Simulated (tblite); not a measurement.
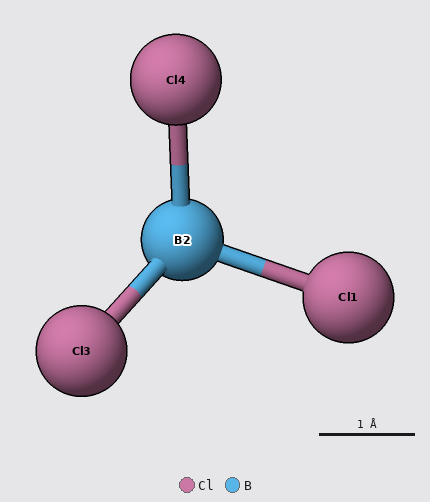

Fig. 1: The input geometry (ball-and-stick view, seen at a tilt; atoms are numbered from 1 in the order of the input).

## Frequency calculation, with input and output: BCl3 (charge −1)

BCl3, charge −1, multiplicity 2, computed with GFN2-xTB harmonic vibrations, gas phase (tblite 0.8.0).

### The input
```
{"job": {"kind": "ir", "xc": "GFN2-xTB", "basis": "xTB"}, "charge": -1, "multiplicity": 2}
Cl    -0.853504    -1.517635     0.125660
B      0.001878     0.010680    -0.477178
Cl    -0.869080     1.512997     0.165517
Cl     1.762607     0.011988     0.094588
```

The first line tells a small driver script what to run in tblite; the rest is the geometry in Å.

Run on 1 CPU thread, shared host.

Launch command:
```bash
OMP_NUM_THREADS=1 python <driver script> task.json out
```

### What the program printed
```
mode    cm-1     km/mol
  1     194.8      0.64
  2     194.9      0.59
  3     282.0      3.76
  4     514.0     52.58
  5     514.9     52.51
  6     539.6      2.05
ZPE 13.399  H(298)-E 29.103  G(298)-E -63.899 kJ/mol  S 311.93 J/(mol K)
```

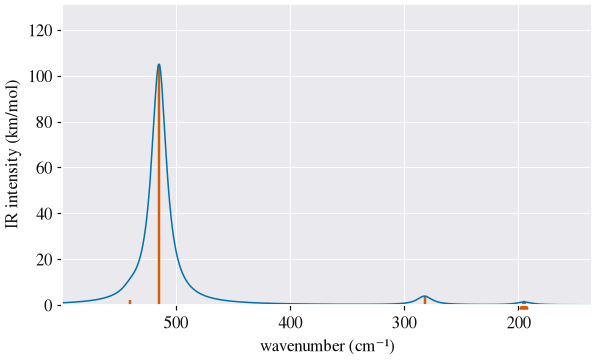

Fig. 2: Harmonic infrared spectrum, unscaled: sticks (degenerate modes added up, dark ones marked on the axis) with a Lorentzian envelope of 16 cm⁻¹ full width, scaled to the tallest stick. 6 modes from 195 to 540 cm⁻¹, none imaginary. The strongest line is at 514 cm⁻¹ (105 km/mol). All modes, in cm⁻¹ (km/mol): 195 (0.6), 195 (0.6), 282 (3.8), 514 (53), 515 (53), 540 (2.0).

### Summary

- outcome: converged
- total energy: −412.5848 eV
- zero-point energy: 3.2030 kcal/mol
- peak memory: 0.34 GiB

Run time: the GFN2-xTB harmonic vibrations run behind this (4 atoms in its input) needed 0.09 s on one thread of Arm Neoverse V2. The machine was shared with other jobs.
